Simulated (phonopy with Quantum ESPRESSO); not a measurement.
# ZrSeS: zone-centre modes as displacements

A single layer of ZrSeS with a hexagonal cell, 3.0 Å from its lowest to its highest nuclei, a = 3.656 Å in the plane. Drawn is one of the zone-centre modes. The arrows give direction and relative size of each atom's displacement. Modes computed with LDA in Quantum ESPRESSO and phonopy from the forces in 1 × 1 × 1 supercells with displaced atoms (9 × 9 × 1 k-points for the unit cell).

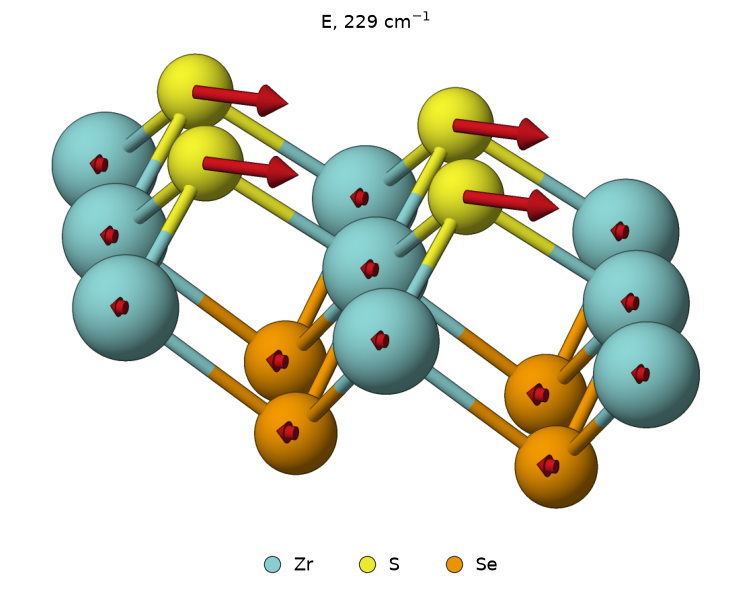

The E mode at 229 cm⁻¹ is twofold, so the motion can also point elsewhere; in it S has 84 % of the kinetic energy.

Run time: 4.4 min on 2 threads of Arm Neoverse V2, shared host (Quantum ESPRESSO, forces on displaced supercells, LDA, ZrSeS, 3 atoms, k-mesh 9×9×1, supercell 1×1×1).

[This study's Quantum ESPRESSO runs used version 7.5.]
